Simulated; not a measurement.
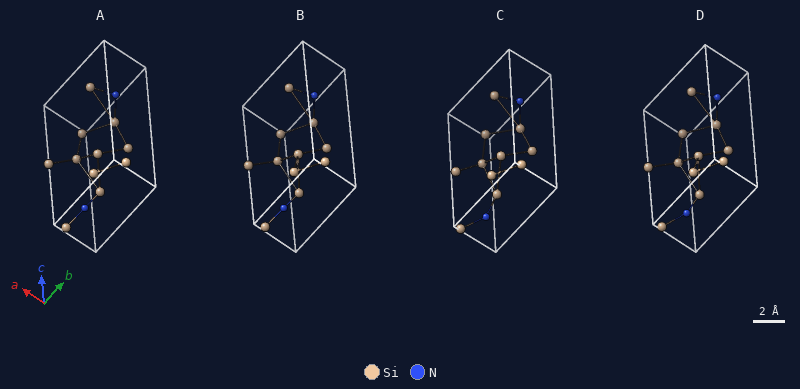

4 geometries from one relaxation of crystalline Si₅N (a generated structure, set up in P1) (coarse preliminary run), in shuffled order. The picture is a ball-and-stick view of the cell of the calculation, seen from a free direction.

Method: DFT PBE, scalar-relativistic, plane waves, PAW. Set-up: plane-wave cutoff 420 eV; k-point mesh 4 × 4 × 2; occupations gaussian; smearing width 0.1 eV; no spin polarisation; cell and atoms relaxed; force threshold 0.04 eV/Å; at most 70 steps.

### Put them in the order of the run, from the start to the converged end.

C, D, B, A. They are steps 0, 3, 5, 13, at +83.7 meV per atom, +46.9 meV per atom, +8.9 meV per atom relative to the last. An N atom moves most relative to the cell: 0.48 Å along [2 1 2]. Largest moves by element: N 0.48 Å, Si 0.40 Å. The volume changes by +1.9 %, with a 4.009 → 3.982 Å (−0.7 %), b 6.411 → 6.384 Å (−0.4 %), c 8.608 → 8.974 Å (+4.3 %), α 72.5° → 71.6°, β 86.2° → 81.6°, γ 83.2° → 82.4°. Among the contacts that change: N–Si 2.026 → 2.982 Å, Si–Si 3.055 → 3.803 Å, Si–Si 2.917 → 3.291 Å, Si–Si 2.705 → 3.035 Å. Among the angles between lasting bonds that change: Si–Si–N 55.9° → 90.6°, Si–Si–Si 104.7° → 124.8°, Si–N–Si 138.0° → 156.6°. The space group stays P1 (No. 1). The energy falls by 83.7 meV per atom in 10 accepted moves (13 points after the start). Largest force component: 0.88 eV/Å at the start, 0.04 eV/Å at the end. Pressure: 0.07 GPa at the start and 0.07 GPa at the end. The line search rejected the trial steps at points 7, 11 of the run, counted from 0. The SCF was repeated once at an unchanged geometry on a basis and grid sized afresh for the cell, which shifted the energy by 0.7 meV per atom at most.

Limits of the set-up: the k-point mesh may be coarse for a cell with partly filled bands.

Timing: the PBE cell relaxation behind this (12 atoms in its input) needed 3.7 min (wall time) on one thread of Intel Xeon at 2.7 GHz, with a peak memory of 0.47 GiB. Launch command: `dft run input.yaml --threads 1 --pin off --max-ram 2560MiB --backend cpu --events-out ev --progress --plain --runs-dir out`. The host was shared, so the time is rough. The program was a development build.
